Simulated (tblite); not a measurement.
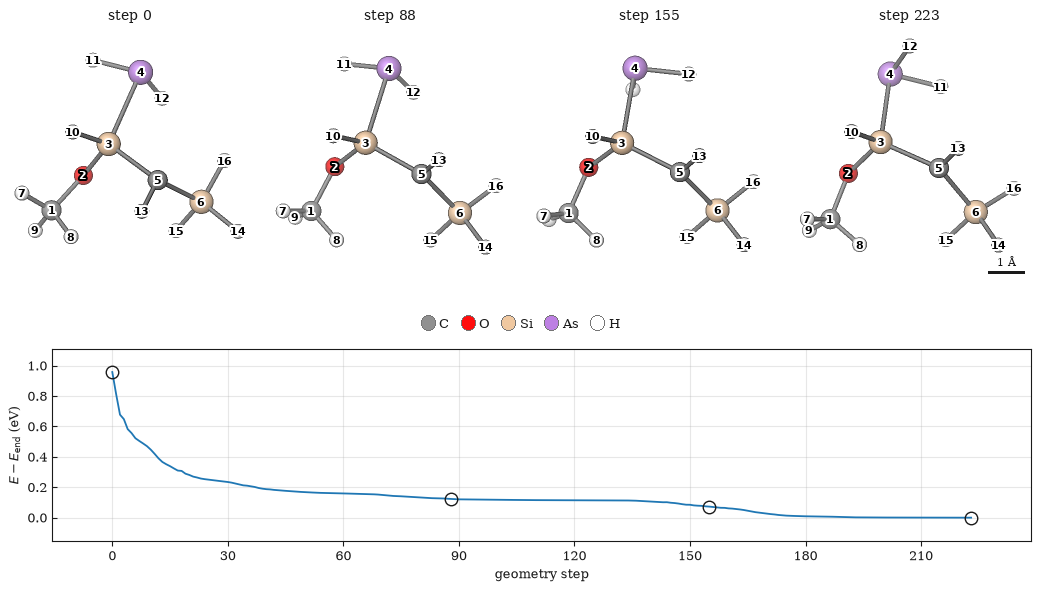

Frames of a relaxation of C$_{2}$H$_{10}$AsOSi$_{2}$ (multiplicity 2), marked on the history of the run. A ball-and-stick model, seen at a tilt.

Method: GFN2-xTB geometry optimisation, gas phase in tblite 0.8.0. 

**Describe the path.**

The largest move after the best rigid fit is that of H12, 2.49 Å. Largest moves by element: H 2.49 Å, As 1.05 Å, C 0.52 Å, O 0.45 Å, Si 0.33 Å. Some distances before and after: O2–Si3 1.712 → 1.630 Å, As4–H12 1.578 → 1.505 Å, As4–H11 1.563 → 1.500 Å, Si3–C5 1.876 → 1.843 Å. Bond angles that change, for instance: Si3–C5–Si6 110.9° → 127.7°, C1–O2–Si3 109.4° → 125.1°, O2–Si3–As4 109.6° → 97.3°. Among other motions, groups turn about Si3–As4 by about 150°. After 223 geometry steps the energy has fallen by 0.958 eV. From step 0 to 88: H13 moves most (1.78 Å), energy −0.835 eV. From step 88 to 155: H atoms move most (1.27 Å), energy −0.050 eV. From step 155 to 223: H atoms move most (1.43 Å), energy −0.073 eV.

```
step  E − E(0), eV
   0        0.0000
   1       -0.1454
   2       -0.2803
   3       -0.3097
   4       -0.3755
   5       -0.4015
   6       -0.4353
   7       -0.4531
   8       -0.4699
   9       -0.4875
  10       -0.5107
  21       -0.6878
  32       -0.7334
  44       -0.7797
  55       -0.7953
  66       -0.8029
  77       -0.8209
  88       -0.8349
 100       -0.8404
 111       -0.8426
 122       -0.8433
 133       -0.8446
 145       -0.8598
 156       -0.8878
 167       -0.9218
 178       -0.9476
 189       -0.9531
 201       -0.9571
 212       -0.9574
 223       -0.9580
```

Run time: the GFN2-xTB geometry optimisation behind this (16 atoms in its input) took 1.8 s of wall time on one thread of Arm Neoverse V1, with a peak memory of 0.18 GiB. The host was shared, so the time is rough.
